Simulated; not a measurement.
# Relaxation around B on the Si site in Si

B on the Si site in Si, a crystal with space group Fd3̄m: charge state −1, in a supercell of 64 atoms whose total spin moment was set to 2 μB. The atoms were relaxed with PBE.

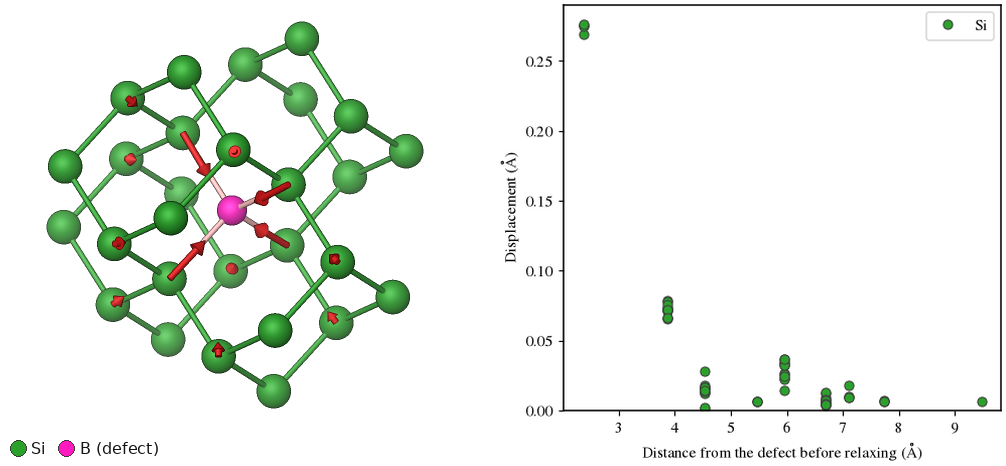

Left: the surroundings of the defect before relaxing, with arrows 5 times as long as the displacements. Right: how far each other atom moves.

The nearest neighbours of the B atom are four Si. Their distance from it shrinks from 2.37 to 2.09 Å on average. The largest displacement of another atom is 0.28 Å; beyond 5.5 Å, half the shortest distance between a defect and its periodic image, no atom moves by more than 0.04 Å.

The run (relaxation of atoms, PBE, spin-polarised, Si63B, 64 atoms, charge -1, k-mesh 1×1×1, cutoff 420 eV) took 80 s on 4 threads of Arm Neoverse V1, shared host.
